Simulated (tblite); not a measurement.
C₅H₁₁NOSi₂: geometry relaxation

System: C₅H₁₁NOSi₂.
Method: GFN2-xTB geometry optimisation, gas phase (tblite 0.8.0).

It belongs to a series of runs on one base structure; here: H on C replaced by N=CH2.

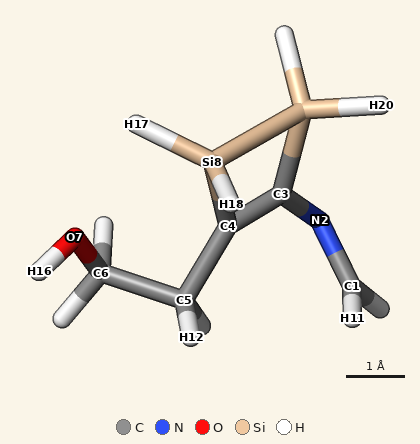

*The input geometry (stick view, seen at a tilt; atoms are numbered from 1 in the order of the input).*

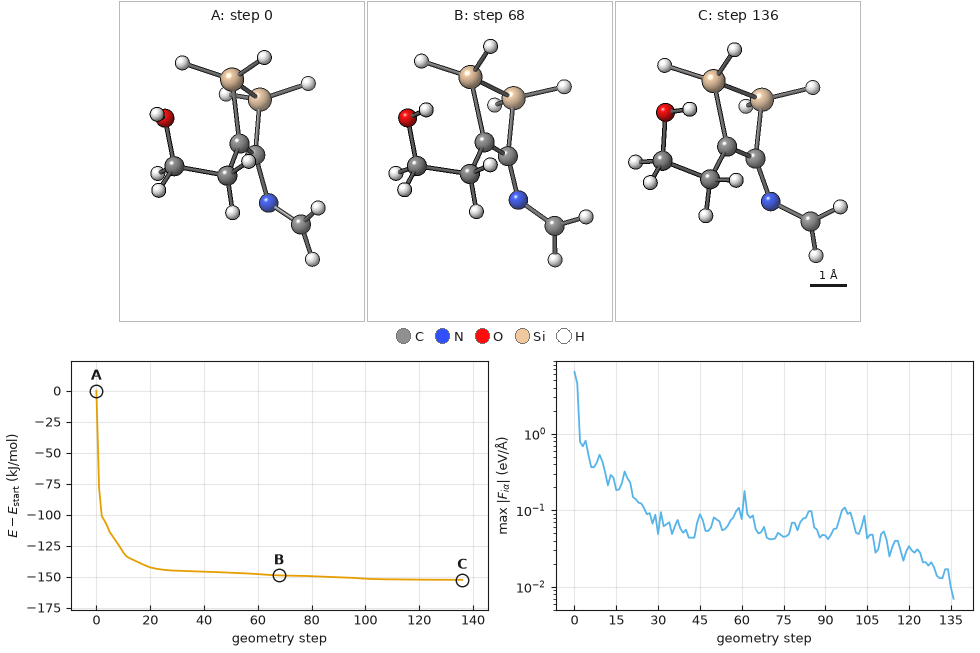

*Frames of the relaxation (ball-and-stick view, seen at a tilt) above the curves, on which the letters mark them (steps are counted from 0).*

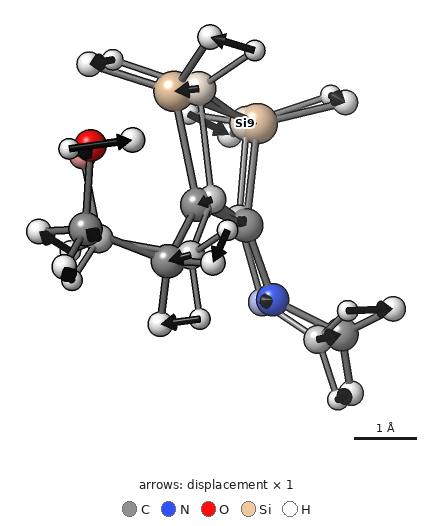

*Start (faint) and end (solid) with the displacements as black arrows, at true length (ball-and-stick view, seen at a tilt). The two geometries are laid on each other by the best rigid fit.*

The energy falls by 152.5 kJ/mol in 136 geometry steps. The largest force component goes from 6.5 to 0.007 eV/Å. H16 moves most after the best rigid fit: 1.04 Å. Largest moves by element: H 1.04 Å, C 0.47 Å, O 0.42 Å, Si 0.41 Å, N 0.32 Å. Among the contacts that change: Si8–Si9 2.139 → 2.345 Å, N2–C3 1.488 → 1.337 Å, C3–Si9 1.782 → 1.932 Å, C3–C4 1.265 → 1.352 Å. Among the angles that change: C1–N2–C3 115.5° → 130.9°, Si8–Si9–H19 116.2° → 126.5°, H12–C5–H13 115.5° → 107.7°. (Atoms are counted from 1 in the order of the input.)

These pictures come from the run below.

**Input file**
```
{"job": {"kind": "relax", "xc": "GFN2-xTB", "basis": "xTB"}, "charge": 0, "multiplicity": 1}
C     -2.407500    -1.488600    -1.109100
N     -2.268900    -0.929400     0.023200
C     -1.288500     0.189300     0.068400
C     -0.056100     0.178400    -0.218900
C      0.836500    -0.996600    -0.648600
C      1.891100    -1.047600     0.451400
O      2.612900     0.145600     0.548000
Si     0.472800     1.890400     0.051600
Si    -1.619600     1.886700     0.497400
H     -3.095600    -2.304700    -1.218200
H     -1.866200    -1.136500    -1.982800
H      1.301300    -0.685600    -1.622100
H      0.297900    -1.922000    -0.669500
H      2.547200    -1.932500     0.357600
H      1.293300    -1.113800     1.402600
H      3.513900     0.011700     0.185300
H      1.437400     2.074800     1.151300
H      0.931800     2.435300    -1.243200
H     -1.995100     2.115100     1.947400
H     -2.543800     2.640500    -0.384600
```

The first line tells a small driver script what to run in tblite; the rest is the geometry in Å.

Launch command:
```bash
OMP_NUM_THREADS=1 python <driver script> task.json out
```

**What the program printed**
```
step      E/eV     max force
  0    -724.07291    7.983
  1    -724.88382    4.816
  2    -725.12056    0.808
  3    -725.15823    0.705
  4    -725.20229    0.874
  5    -725.25607    0.536
  6    -725.28760    0.406
  7    -725.32084    0.458
  8    -725.35254    0.487
  9    -725.38747    0.552
 10    -725.42437    0.486
 11    -725.45345    0.359
 12    -725.46849    0.239
 13    -725.47932    0.301
 14    -725.49099    0.307
 15    -725.50199    0.223
 16    -725.51228    0.205
 17    -725.52176    0.242
 18    -725.53201    0.330
 19    -725.54126    0.287
 20    -725.54932    0.280
 21    -725.55463    0.188
 22    -725.56001    0.171
 23    -725.56350    0.169
 24    -725.56763    0.134
 25    -725.56989    0.116
 26    -725.57194    0.097
 27    -725.57384    0.104
 28    -725.57557    0.082
 29    -725.57671    0.096
 30    -725.57747    0.053
 31    -725.57807    0.096
 32    -725.57876    0.064
 33    -725.57985    0.082
 34    -725.58051    0.087
 35    -725.58145    0.067
 36    -725.58230    0.063
 37    -725.58322    0.077
 38    -725.58408    0.069
 39    -725.58495    0.059
 40    -725.58574    0.068
 41    -725.58643    0.060
 42    -725.58700    0.058
 43    -725.58758    0.056
 44    -725.58835    0.072
 45    -725.58938    0.099
 46    -725.59045    0.088
 47    -725.59134    0.065
 48    -725.59211    0.060
 49    -725.59305    0.076
 50    -725.59430    0.105
 51    -725.59567    0.083
 52    -725.59683    0.077
 53    -725.59773    0.066
 54    -725.59854    0.070
 55    -725.59935    0.070
 56    -725.60020    0.076
 57    -725.60118    0.086
 58    -725.60247    0.100
 59    -725.60415    0.109
 60    -725.60605    0.102
 61    -725.60761    0.216
 62    -725.60913    0.100
 63    -725.61069    0.111
 64    -725.61341    0.143
 65    -725.61432    0.066
 66    -725.61526    0.058
 67    -725.61603    0.072
 68    -725.61681    0.068
 69    -725.61752    0.057
 70    -725.61797    0.043
 71    -725.61830    0.048
 72    -725.61864    0.051
 73    -725.61906    0.056
 74    -725.61949    0.055
 75    -725.61987    0.053
 76    -725.62025    0.051
 77    -725.62072    0.062
 78    -725.62137    0.074
 79    -725.62225    0.075
 80    -725.62308    0.064
 81    -725.62376    0.073
 82    -725.62444    0.079
 83    -725.62541    0.082
 84    -725.62662    0.098
 85    -725.62780    0.099
 86    -725.62867    0.075
 87    -725.62937    0.084
 88    -725.62995    0.065
 89    -725.63077    0.054
 90    -725.63158    0.055
 91    -725.63235    0.058
 92    -725.63309    0.064
 93    -725.63387    0.071
 94    -725.63482    0.074
 95    -725.63609    0.089
 96    -725.63779    0.119
 97    -725.63967    0.127
 98    -725.64115    0.106
 99    -725.64268    0.128
100    -725.64414    0.093
101    -725.64561    0.057
102    -725.64632    0.064
103    -725.64706    0.063
104    -725.64751    0.104
105    -725.64801    0.058
106    -725.64865    0.053
107    -725.64895    0.054
108    -725.64929    0.040
109    -725.64970    0.048
110    -725.65009    0.050
111    -725.65043    0.053
112    -725.65067    0.042
113    -725.65089    0.029
114    -725.65113    0.037
115    -725.65139    0.047
116    -725.65157    0.047
117    -725.65170    0.038
118    -725.65182    0.028
119    -725.65196    0.031
120    -725.65214    0.035
121    -725.65234    0.032
122    -725.65254    0.037
123    -725.65271    0.034
124    -725.65285    0.030
125    -725.65298    0.023
126    -725.65309    0.024
127    -725.65318    0.022
128    -725.65327    0.024
129    -725.65336    0.021
130    -725.65342    0.020
131    -725.65347    0.016
132    -725.65351    0.019
133    -725.65356    0.022
134    -725.65361    0.021
135    -725.65364    0.012
136    -725.65366    0.009
```

**Trajectory as extended XYZ (Å, eV, eV/Å), 5 of the 137 frames kept, from step=0 to step=136**
```
20
Properties=species:S:1:pos:R:3:forces:R:3 step=0 energy=-724.07291
C    -2.4075   -1.4886   -1.1091    0.2000   0.7940   1.1620
N    -2.2689   -0.9294    0.0232    1.7000   1.1240  -0.9460
C    -1.2885    0.1893    0.0684   -6.4740  -4.6620   0.2880
C    -0.0561    0.1784   -0.2189    4.9970  -3.2030  -2.1140
C     0.8365   -0.9966   -0.6486    0.0670   1.9160  -0.0870
C     1.8911   -1.0476    0.4514   -0.5710  -0.5890   0.8050
O     2.6129    0.1456    0.5480    1.2660  -0.1030  -0.3410
Si    0.4728    1.8904    0.0516    4.9340   2.2280  -0.3790
Si   -1.6196    1.8867    0.4974   -4.9140   3.8530   2.4160
H    -3.0956   -2.3047   -1.2182   -0.1640  -0.1470   0.0130
H    -1.8662   -1.1365   -1.9828    0.0020  -0.1480  -0.3090
H     1.3013   -0.6856   -1.6221   -0.3840  -0.6460   0.6450
H     0.2979   -1.9220   -0.6695   -0.1970  -0.4740  -0.3450
H     2.5472   -1.9325    0.3576   -0.2000   0.2690   0.0800
H     1.2933   -1.1138    1.4026    0.6390  -0.2350  -0.4540
H     3.5139    0.0117    0.1853   -0.7510   0.2170   0.1530
H     1.4374    2.0748    1.1513   -0.1990   0.2270  -0.2820
H     0.9318    2.4353   -1.2432    0.1500  -0.0010   0.1830
H    -1.9951    2.1151    1.9474   -0.0600  -0.1530  -0.7100
H    -2.5438    2.6405   -0.3846   -0.0410  -0.2680   0.2240
20
Properties=species:S:1:pos:R:3:forces:R:3 step=34 energy=-725.58051
C    -2.4619   -1.4958   -1.1422   -0.0320   0.0250   0.0000
N    -2.1346   -0.8210   -0.1329    0.0170  -0.0380   0.0070
C    -1.2924    0.2280   -0.0847    0.0040  -0.0320  -0.0080
C     0.0535    0.2406   -0.2475    0.0010  -0.0390  -0.0070
C     0.8971   -0.9541   -0.5490    0.0340  -0.0110   0.0000
C     1.9528   -1.1686    0.5398    0.0210   0.0000   0.0170
O     2.8362   -0.0789    0.6598    0.0220   0.0290  -0.0700
Si    0.5829    2.0221    0.0947   -0.0390   0.0070   0.0190
Si   -1.7229    2.0067    0.4948    0.0180  -0.0050   0.0110
H    -3.1512   -2.3197   -1.0149    0.0100   0.0260   0.0060
H    -2.1111   -1.2878   -2.1572   -0.0270  -0.0170   0.0090
H     1.4170   -0.8051   -1.5036   -0.0190  -0.0080  -0.0300
H     0.2838   -1.8574   -0.6290    0.0140   0.0240  -0.0060
H     2.5088   -2.0970    0.3394    0.0320   0.0090  -0.0110
H     1.4715   -1.2628    1.5154   -0.0260   0.0180   0.0110
H     3.2569    0.0759   -0.1955   -0.0550  -0.0250   0.0620
H     1.4924    2.3520    1.1898    0.0370  -0.0160   0.0320
H     1.1413    2.6358   -1.1237    0.0250   0.0190  -0.0070
H    -2.2473    1.9915    1.8665   -0.0310   0.0180  -0.0210
H    -2.7783    2.6064   -0.3327   -0.0060   0.0160  -0.0130
20
Properties=species:S:1:pos:R:3:forces:R:3 step=68 energy=-725.61681
C    -2.7353   -1.4443   -1.0622   -0.0170  -0.0140  -0.0220
N    -2.0792   -0.8933   -0.1459   -0.0200   0.0310   0.0320
C    -1.2422    0.1463   -0.1272    0.0190  -0.0440  -0.0230
C     0.1075    0.1719   -0.2308   -0.0130  -0.0130  -0.0260
C     0.9873   -0.9923   -0.5586    0.0030  -0.0020   0.0130
C     2.0936   -1.0939    0.4932    0.0030  -0.0010  -0.0110
O     2.8620    0.0876    0.5446    0.0020  -0.0200   0.0380
Si    0.6406    1.9113    0.2622   -0.0240  -0.0090   0.0130
Si   -1.7043    1.9552    0.3640    0.0610  -0.0300  -0.0050
H    -3.4092   -2.2476   -0.7960    0.0010   0.0030  -0.0060
H    -2.6817   -1.1737   -2.1189    0.0180   0.0300  -0.0060
H     1.4576   -0.8381   -1.5394   -0.0230  -0.0180  -0.0030
H     0.4185   -1.9254   -0.5982    0.0180   0.0170   0.0390
H     2.7386   -1.9635    0.2991    0.0040   0.0070  -0.0170
H     1.6514   -1.2051    1.4859    0.0160   0.0260  -0.0050
H     3.2527    0.2317   -0.3238    0.0000   0.0160  -0.0200
H     1.3276    2.1573    1.5320    0.0150  -0.0050   0.0040
H     1.4034    2.6116   -0.7889   -0.0220  -0.0050   0.0150
H    -2.5381    1.9646    1.5728    0.0000   0.0230   0.0110
H    -2.5559    2.5504   -0.6767   -0.0400   0.0100  -0.0210
20
Properties=species:S:1:pos:R:3:forces:R:3 step=102 energy=-725.64632
C    -2.8208   -1.3064   -1.1923   -0.0400  -0.0360  -0.0350
N    -2.1294   -0.9266   -0.2160    0.0200   0.0250   0.0100
C    -1.2521    0.0732   -0.1012    0.0000   0.0140   0.0040
C     0.0993    0.0515   -0.0814   -0.0200   0.0340  -0.0060
C     0.9743   -1.1272   -0.3680   -0.0010   0.0080   0.0210
C     2.2468   -1.0145    0.4706    0.0240   0.0030   0.0040
O     2.8551    0.2505    0.3263    0.0210   0.0110  -0.0470
Si    0.6486    1.7957    0.3792   -0.0200   0.0470   0.0050
Si   -1.6949    1.9057    0.3230    0.0360  -0.0030   0.0260
H    -3.5534   -2.0829   -1.0296   -0.0260  -0.0490   0.0060
H    -2.7394   -0.9096   -2.2063    0.0220   0.0290  -0.0030
H     1.2510   -1.1416   -1.4316   -0.0180  -0.0080   0.0080
H     0.4616   -2.0655   -0.1408    0.0130  -0.0030  -0.0130
H     2.9593   -1.8068    0.2047    0.0060  -0.0400   0.0230
H     2.0016   -1.1019    1.5311    0.0070   0.0200  -0.0020
H     3.0847    0.3713   -0.6023   -0.0020   0.0010   0.0280
H     1.2993    2.0829    1.6607   -0.0150  -0.0470  -0.0040
H     1.3873    2.5293   -0.6626    0.0090  -0.0170  -0.0250
H    -2.5702    1.9867    1.5006   -0.0190  -0.0100  -0.0210
H    -2.5139    2.4468   -0.7766    0.0020   0.0210   0.0220
20
Properties=species:S:1:pos:R:3:forces:R:3 step=136 energy=-725.65366
C    -2.8038   -1.2986   -1.2436    0.0020   0.0010   0.0010
N    -2.1362   -0.9238   -0.2481    0.0000  -0.0030   0.0020
C    -1.2636    0.0787   -0.1057   -0.0010  -0.0030  -0.0030
C     0.0873    0.0469   -0.0559   -0.0010   0.0050  -0.0040
C     0.9595   -1.1416   -0.3129   -0.0030   0.0040   0.0050
C     2.2606   -0.9836    0.4734   -0.0020   0.0030   0.0020
O     2.8760    0.2597    0.2160    0.0010  -0.0010  -0.0010
Si    0.6427    1.7907    0.3967    0.0000   0.0030  -0.0010
Si   -1.6992    1.9044    0.3533    0.0010  -0.0040   0.0030
H    -3.5267   -2.0913   -1.1094    0.0000   0.0030   0.0020
H    -2.7056   -0.8791   -2.2476    0.0040  -0.0040  -0.0010
H     1.1950   -1.2151   -1.3837    0.0040  -0.0020   0.0040
H     0.4604   -2.0685   -0.0187   -0.0040  -0.0070  -0.0040
H     2.9543   -1.8071    0.2520   -0.0010   0.0050  -0.0040
H     2.0484   -0.9839    1.5446   -0.0020   0.0030  -0.0020
H     3.0570    0.3194   -0.7285   -0.0040   0.0010  -0.0010
H     1.3208    2.0323    1.6720   -0.0020  -0.0030   0.0010
H     1.3639    2.5236   -0.6573    0.0060  -0.0040   0.0010
H    -2.5945    1.9415    1.5177    0.0020   0.0020   0.0000
H    -2.5015    2.5061   -0.7268    0.0000  -0.0010   0.0020
```

**Key numbers**

```csv
quantity,value
outcome,converged
total energy,−725.6537 eV
hardware,"1 CPU thread, shared host"
wall time,2.3 s
peak memory,0.18 GiB
```

Hardware used: one thread of Arm Neoverse N1. The machine was shared with other jobs.
